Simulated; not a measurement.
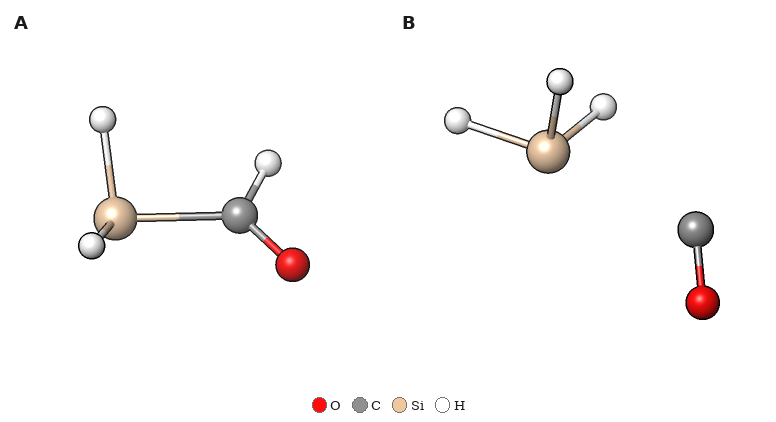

2 stationary structures of one formula. Charge −1, singlet. Geometries: PBE0-D4/def2-TZVPD. Electronic energies: RHF-CCSD(T) (frozen core)/def2-TZVPPD, without zero-point energy. No frequency run is at hand to confirm each as a minimum.

Question: Which structure is the most stable?

Answer: A is lowest (C1); B lies 0.485 eV above it (Cs).

Give E(B) − E(A) in eV at these levels too: PBE-D4/def2-TZVPPD; PBE0-D4/def2-TZVPPD; B3LYP-D4/def2-TZVPPD; PBE0-D4/def2-TZVPD; r2SCAN-D4/def2-TZVPPD; RHF-CCSD(T) (frozen core)/def2-TZVPPD; ωB97M-V/def2-TZVPPD.

| level | E(B) − E(A) (eV) |
| --- | --- |
| PBE-D4/def2-TZVPPD | +0.712 |
| PBE0-D4/def2-TZVPPD | +0.712 |
| B3LYP-D4/def2-TZVPPD | +0.580 |
| PBE0-D4/def2-TZVPD | +0.708 |
| r2SCAN-D4/def2-TZVPPD | +0.676 |
| RHF-CCSD(T) (frozen core)/def2-TZVPPD | +0.485 |
| ωB97M-V/def2-TZVPPD | +0.508 |

Cost: 14 timed runs behind this (inputs of 6 atoms) took 1.4 to 29 s of wall time each (median 2.8 s), on 2 threads of Arm Neoverse V2. The hosts were shared with other jobs. The program was a development build.
